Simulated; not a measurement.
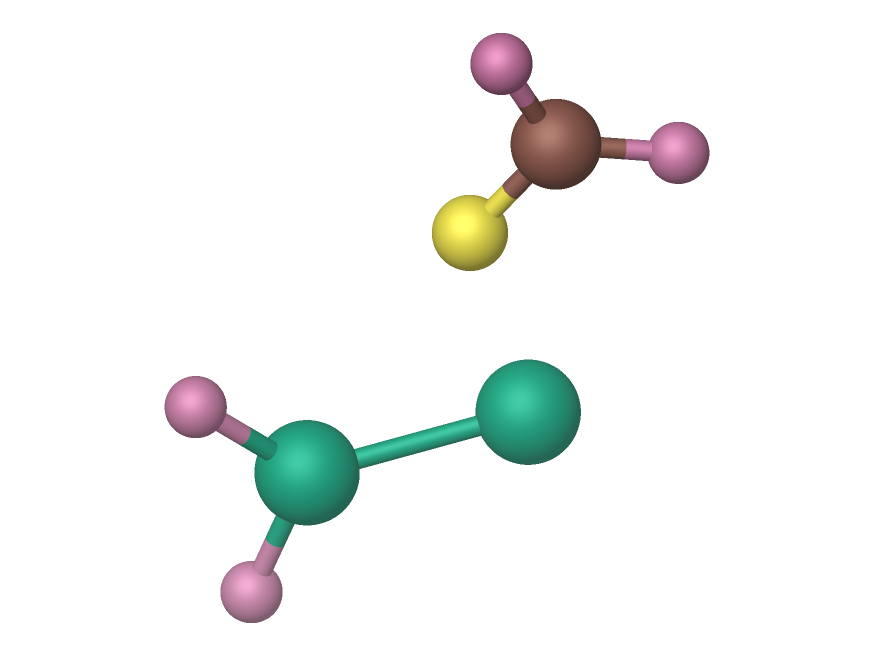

(Drawn from a calculation with the program.)

Ball-and-stick drawing of a structure. Every bond is drawn as one stick, whatever its order. Colours: boron brown, silicon teal, fluorine yellow, hydrogen pink.

> Give the formula.

BFH₄Si₂, 8 atoms: 1 boron, 1 fluorine, 4 hydrogen and 2 silicon. Judged by distances it falls into 2 fragments: BFH2, Si2H2.

> How many bonds of each kind are drawn?

2 B–H, 2 Si–H, 1 Si–Si, 1 B–F. Sticks follow a distance rule.

Run time: the run behind this (8 atoms in its input) took 38 s (wall time) on 2 threads of Arm Neoverse V2. The host was shared with other jobs. The program was a development build.
